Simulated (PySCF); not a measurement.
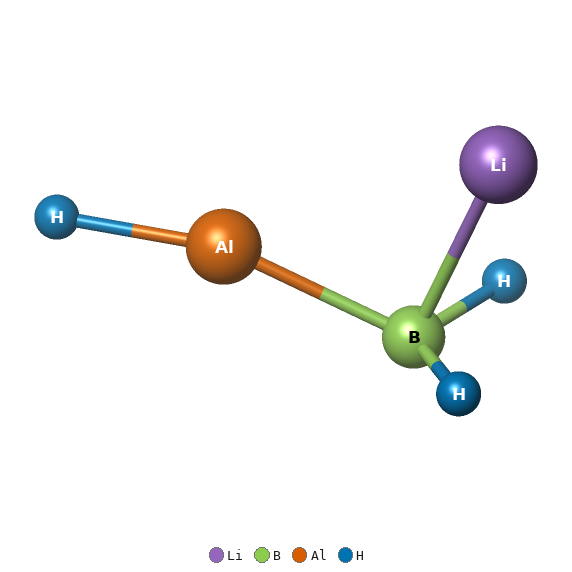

The computed structure is the end point of a PBE0-D4/def2-TZVP optimisation. No frequency run is at hand to confirm it as a minimum. Properties computed with RHF-CCSD(T), frozen core/def2-TZVPP, density fitting (PySCF 2.14.0).

What does the calculation give?

The species is AlBH3Li.
- T1 diagnostic: 0.024

Cost: the CCSD(T)/def2-TZVPP run behind this (6 atoms in its input) needed 23 s (wall time) on 2 threads of AMD EPYC 9B45. The host was shared with other jobs, which can slow a run.
